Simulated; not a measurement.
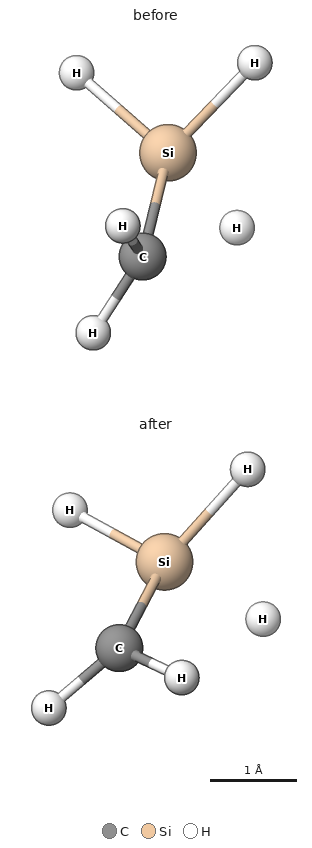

The structure of CH5Si (charge −1) before (top) and after (bottom) a constrained relaxation, at one scale.

A ball-and-stick model, seen from a free direction.

The calculation used RKS PBE0-D4/def2-TZVPD. Settings: held fixed: the distance between atoms 2 (Si) and 7 (H), counting from 1; force threshold 0.005 eV/Å; at most 200 steps.

> Summarise the run.

Over 8 accepted moves (9 points after the start) the energy falls by 9.75 kcal/mol. Largest force component: 0.49 eV/Å at the start, 0.0034 eV/Å at the end. The line search rejected the trial step at point 6 of the run, counted from 0. An H atom moves most after the best rigid fit: 0.87 Å. By element the largest moves are H 0.87 Å, C 0.35 Å, Si 0.04 Å. Some distances before and after: H–Si 1.549 → 1.497 Å, C–Si 1.776 → 1.750 Å, H–Si 1.516 → 1.497 Å. Among the angles between lasting bonds that change: C–Si–H 125.7° → 115.1°, H–Si–H 98.8° → 108.6°, C–Si–H 112.9° → 115.0°.

The run behind this (7 atoms in its input) took 17 s on 2 threads (processor not recorded). The program was a development build.
